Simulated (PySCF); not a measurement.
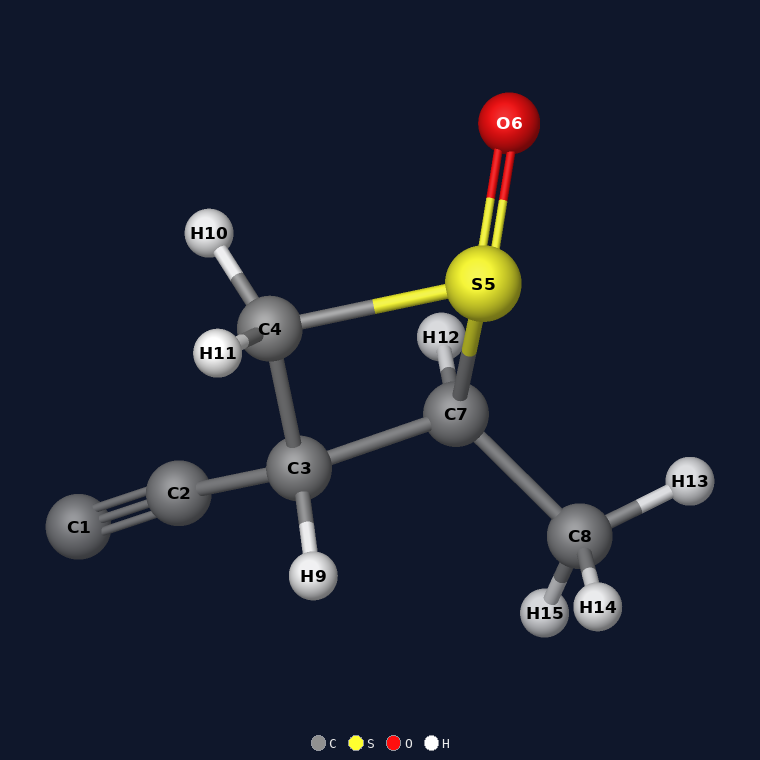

Charge 0, doublet. The computed structure is the end point of a GFN2-xTB optimisation. No frequency run is at hand to confirm it as a minimum. Method: UKS B3LYP, pcH-1 on C H O S, non-relativistic (PySCF 2.14.0).

Give the isotropic hyperfine couplings (Fermi-contact term alone) of C1, C2, C3, C4, S5, O6, C7, C8, H9, H10, H11, H12, H13, H14, H15.

| atom | isotope | a_iso (MHz) |
| --- | --- | --- |
| C1 | 13C | 721.7 |
| C2 | 13C | 94.2 |
| C3 | 13C | −1.2 |
| C4 | 13C | −7.4 |
| S5 | 33S | −2.7 |
| O6 | 17O | −3.1 |
| C7 | 13C | −7.0 |
| C8 | 13C | −0.5 |
| H9 | 1H | 4.3 |
| H10 | 1H | 1.6 |
| H11 | 1H | −0.4 |
| H12 | 1H | 1.5 |
| H13 | 1H | 1.8 |
| H14 | 1H | 0.0 |
| H15 | 1H | 1.9 |

Run time: the PySCF run behind this (15 atoms in its input) took 1.8 min (wall time) on one thread of Arm Neoverse V1, with a peak memory of 1.1 GiB. The host was shared with other jobs, which can slow a run.
